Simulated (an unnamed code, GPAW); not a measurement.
# Ta2N(OH)2 MXene monolayer: dipole along the normal against field, fitted and tested on a withheld row

System: Ta2N(OH)2 MXene monolayer, 2 H, 2 O, 2 Ta and 1 N in the cell. Cell as run: a = 3.295, b = 3.295, c = 22.561 Å, angles 90.0, 90.0, 120.0°, 7 atoms.

Method: unnamed-code plane waves; layer without images along its normal, relaxation of atoms and in-plane cell; induced dipole against applied field (GPAW 26.7.0 and the unnamed code). Settings shared by all rows: cutoff 500 eV. One magnetic start was tried; another order may lie lower. The layer's cell and atoms come from the relaxation; spin-orbit coupling and temperature are left out.

Results; the value marked ? is withheld:

```csv
field (V/Å),dipole along the normal (e·Å)
-0.2,-0.1234
-0.1,-0.0616
-0.05,?
0,-0.0002
0.05,0.0308
0.1,0.0616
0.2,0.1234
0.3,0.1858
```

Q: Choose a law, fit it, and give the withheld dipole along the normal (field = -0.05 V/Å).

**Law.** In a weak field the induced dipole is proportional to the field, so the points should lie on a straight line whose intercept is the permanent dipole. In symbols, p = c0 + c1 F, with dipole along the normal in e·Å.

**Fit.** Least squares on 7 rows: the means are 0.05 for F and 0.0309143 for the value; the sums about the means are Sxx = 0.175 and Sxy = 0.10814. So c1 = Sxy/Sxx = 0.617943 and c0 = 0.0309143 − c1 × 0.05 = 1.7143e-5.

```csv
field (V/Å),computed,fit,computed − fit
-0.2,-0.1234,-0.12357,0.00017
-0.1,-0.0616,-0.06178,0.00018
0,-0.0002,0.00002,-0.00022
0.05,0.0308,0.03091,-0.00011
0.1,0.0616,0.06181,-0.00021
0.2,0.1234,0.12361,-0.00021
0.3,0.1858,0.18540,0.00040
```

The slope, 0.618 e Å²/V, is the response of the cell; times 14.40 eV Å it is a polarisability volume α of 8.9 Å³. Over the cell's area of 9.402 Å², 4πα/A = 11.9 Å, which in a slab model is d (1 − 1/ε).

**Prediction.** At field = -0.05 V/Å the law predicts -0.03088 e·Å. The computed value is -0.0308 e·Å, 0.00008 above the prediction. The row lies between fitted rows, so this is an interpolation. The miss is smaller than the rms residual of the fit, 0.00023.

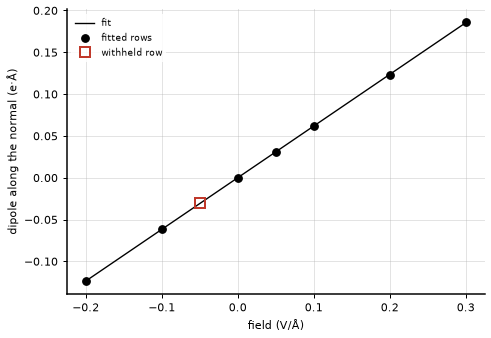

The rows, the fitted law and the withheld row.

Measured cost of this study's runs, whether or not they are used above (GPAW, whole script, PBE, spin-polarised, Ta2H2NO2, 7 atoms, k-mesh 12×12, cutoff 500 eV): 8 runs, 3.7 to 15 min each, on 1 thread of Arm Neoverse V1, shared host.

[Logs are printed without paths, hosts, clocks, repeated set-up lines and the standing remarks that a program may print on its own settings, such as how far it seeks lower states.]

[Hosts, paths, dates, database ids (printed as entryN), source tags and the programs' standing remarks are cut or masked in the printed files.]
